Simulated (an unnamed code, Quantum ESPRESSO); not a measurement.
# ZrN(001), 4 layers against a metal electrode: the electrode's level over the Fermi level at a withheld member of a series

Method. Quantum ESPRESSO 7.5, PBE, GBRV ultrasoft. The slab is relaxed neutral, then held. ESM with bc3: vacuum below and a metal electrode about 6 Å above the top atoms. Cold smearing of 0.02 Ry. Charges are set per cell from the starting area. The slabs take the lattice constants of the bulk relaxed by the same program. The series steps the charge of the slab (positive: electrons removed).

```tsv
charge of the slab	electrode's level over the Fermi level (eV)
1 ×10¹³ e/cm²	2.951
2 ×10¹³ e/cm²	3.761
3 ×10¹³ e/cm²	4.590
6 ×10¹³ e/cm²	7.144
7 ×10¹³ e/cm²	8.011
8 ×10¹³ e/cm²	8.883
```

One more run was made and is withheld. What is the electrode's level over the Fermi level at 4.5 ×10¹³ e/cm²?

By hand: The rows at 3 ×10¹³ e/cm² and 6 ×10¹³ e/cm² give a slope of (7.144 − (4.590))/(6 − (3)) = 0.8513, so a straight line gives 5.867 eV. A parabola through these and the row at 2 ×10¹³ e/cm² gives 5.854 eV.

**Check.** 5.857 eV. The line misses by +0.010 and the parabola by −0.003 eV. Both misses are under 5 % of the step from the nearer row.

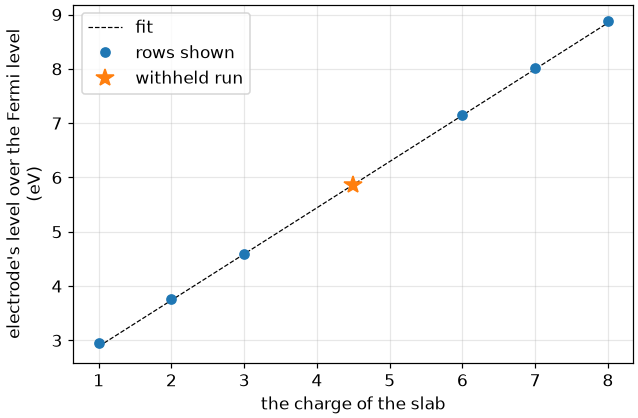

The rows shown, the fit and the withheld run.

**Limits.** Vacuum fills the gap; ions don't answer the charge; added electrons can spill towards the electrode at the most negative charges. Members without a usable value, or on the other side of zero field or charge, are not listed.

Measured cost of this study's runs, whether or not they are used above (Quantum ESPRESSO's pw.x, SCF, PBE, ZrN, 8 atoms, k-mesh 8×8×1, cutoff 40 Ry): 10 runs, 45 to 87 s each, on 4 MPI ranks of AMD EPYC 9R14 (Zen 4), shared host.

[Logs are printed without paths, hosts, clocks, repeated set-up lines and the standing remarks that a program may print on its own settings, such as how far it seeks lower states.]
